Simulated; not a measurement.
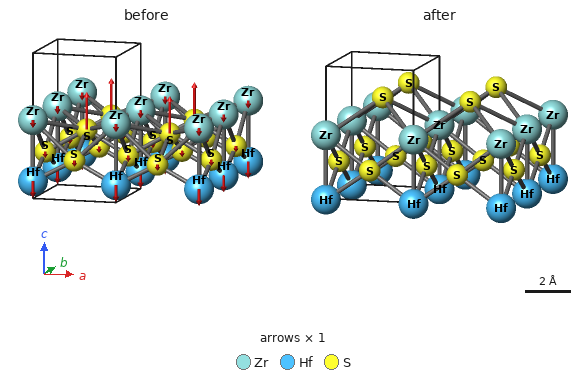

The structure of crystalline HfZrS3 (a generated structure, set up in P4mm) (coarse preliminary run) before (left) and after (right) a relaxation, at one scale. The red arrows give the displacements (the part carried along by the change of the cell is left out), at their true length.

The picture is a ball-and-stick view of the cell of the calculation, repeated 2 × 2 × 1 with one cell outlined, seen slightly off an axis.

These are results of an electronic-structure code, DFT PBE, scalar-relativistic, plane waves, PAW, not measurements. Settings: plane-wave cutoff 420 eV; k-point mesh 4 × 4 × 4; occupations gaussian; smearing width 0.1 eV; no spin polarisation; cell and atoms relaxed; force threshold 0.04 eV/Å; at most 70 steps.

Q: Summarise the run.

A: An S atom moves most relative to the cell: 1.72 Å along +c. By element the largest moves are S 1.72 Å, Hf 0.77 Å, Zr 0.37 Å. The drawn cell changes as follows: a = b 3.916 → 4.130 Å (+5.5 %), c 6.669 → 6.062 Å (−9.1 %); the volume changes by +1.1 %. Some distances before and after: S–S 2.257 → 3.661 Å, Hf–Zr 3.874 → 3.116 Å, S–Zr 2.843 → 3.284 Å, Hf–S 2.212 → 2.509 Å. New near contacts form: Hf–Zr (3.87 → 3.12 Å). Among the angles between lasting bonds that change: Zr–S–Zr 153.9° → 125.6°, Hf–S–Hf 124.5° → 110.8°, S–Hf–S 124.5° → 110.8°. The space group stays P4mm (No. 99). Over 12 accepted moves (13 points after the start) the energy falls by 7.878 eV per cell of the calculation. Largest force component: 8.8 eV/Å at the start, 0.0047 eV/Å at the end. The pressure goes from 33.17 to 0.04 GPa. At 1 point the geometry stayed and the basis and grid were re-selected for the new cell (energy shift of 0.9 meV per cell of the calculation at most each time). The run took 2 min on 1 thread of Arm Neoverse V1, on a shared host, peak memory 0.38 GiB.

Limits of the set-up: the k-point mesh may be coarse for a cell with partly filled bands.
